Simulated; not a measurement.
**C$_{2}$H$_{8}$GeO: density, localisation and related maps**

```yaml
atoms:
  - { symbol: C, position_ang: [-1.4740, 0.1073, -1.1575] }
  - { symbol: C, position_ang: [-1.4279, -1.3416, -0.6643] }
  - { symbol: Ge, position_ang: [-0.0103, -2.3904, -1.5394] }
  - { symbol: O, position_ang: [1.5644, -1.5379, -1.3596] }
  - { symbol: H, position_ang: [-2.2439, 0.6944, -0.6304] }
  - { symbol: H, position_ang: [-0.5041, 0.6069, -1.0058] }
  - { symbol: H, position_ang: [-1.6991, 0.1581, -2.2355] }
  - { symbol: H, position_ang: [-2.3871, -1.8584, -0.8419] }
  - { symbol: H, position_ang: [-1.2522, -1.3825, 0.4246] }
  - { symbol: H, position_ang: [-0.2087, -2.4472, -3.0656] }
  - { symbol: H, position_ang: [0.0892, -3.8146, -0.9341] }
  - { symbol: H, position_ang: [1.8849, -1.5389, -0.4485] }
```

Geometry: B3LYP-D3(BJ)/def2-SVP.

Level of theory: isolated molecule in a Gaussian basis; Kohn-Sham density functional theory, functional PBE0.

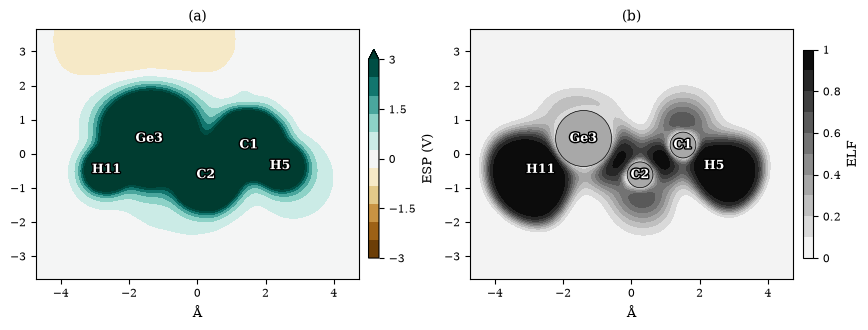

Figure 1. (a) molecular electrostatic potential; (b) electron localisation function on the plane of atoms C2, C1 and H5. Grey discs cover the atomic cores in the ELF map.

**Interpret the plot.**

- The plane passes through C, Ge and H nuclei.
- C–C (1.53 Å): the ELF peaks at about 0.95 between the atoms; localised, covalent bonding.
- C–Ge (1.97 Å): the ELF peaks at about 0.95 between the atoms: a shared electron pair.
- C–H (1.10 Å): the ELF climbs to about 1 towards the hydrogen, as it does in any bond to H; an ordinary covalent bond to hydrogen.
- Ge–H (1.55 Å): the ELF climbs to about 1 towards the hydrogen.
- In this plane, outside the dense part of the molecule, the potential is most negative (−0.8 V) near O4, which lies off the plane.

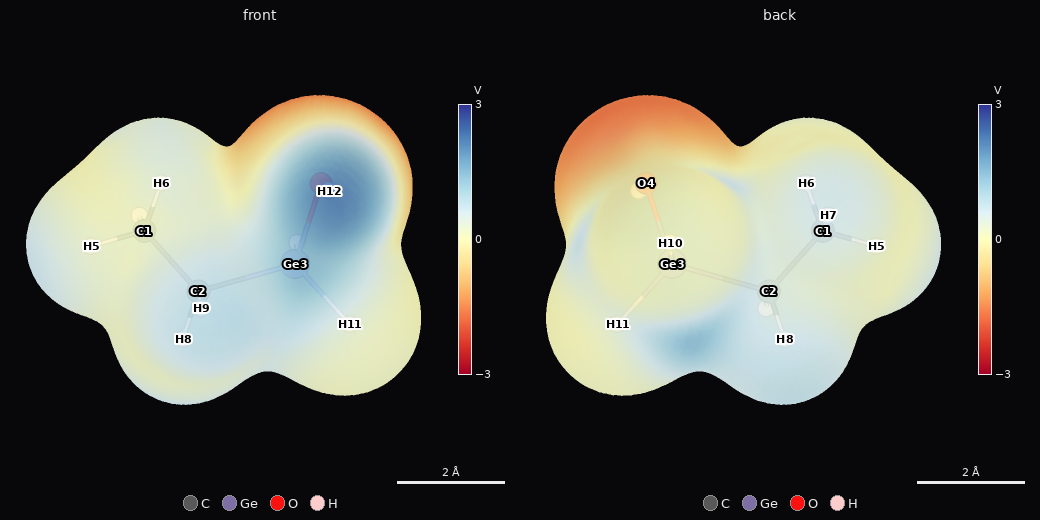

Figure 2. The electrostatic potential painted on the density surface at 0.002 e/bohr³, seen from the front and from behind; red is negative and blue positive.

**Where is the surface potential most negative and most positive?**

The most negative region (about −1.7 V, or −39 kcal/mol for a unit charge) lies over O4, the most positive (about +2.2 V, or +51 kcal/mol for a unit charge) over H12. O4 is a likely acceptor of a hydrogen bond.

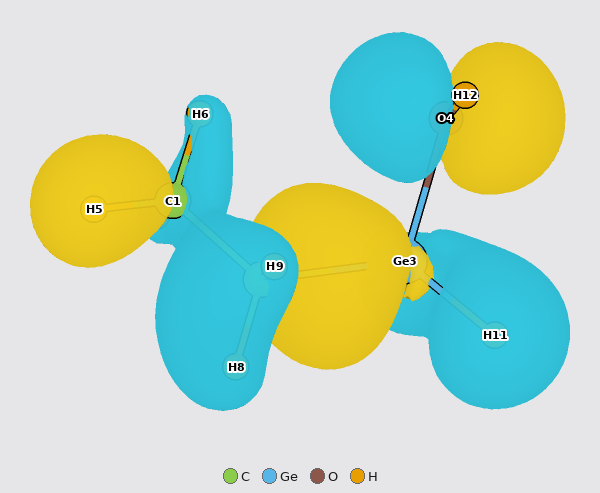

Figure 3. The HOMO at ±0.08 Å⁻³ᐟ² (yellow and cyan are the two phases), seen across its widest extent.

**Where does this orbital lie, and at what energy?**

By Hirshfeld shares it lies mainly on O4 (about 30 %), C2 (about 25 %), Ge3 (about 20 %) and H11 (about 5 %). Its energy is −7.89 eV.

Timing: the run behind this (12 atoms in its input) took 12 s of wall time on 2 threads of AMD EPYC 7R43 (Zen 3). Command: `dft run input.yaml --threads 2 --pin off --max-ram 4350MiB --events-out events.jsonl --progress --plain --runs-dir runs`. The host was shared, and the program was a development build.
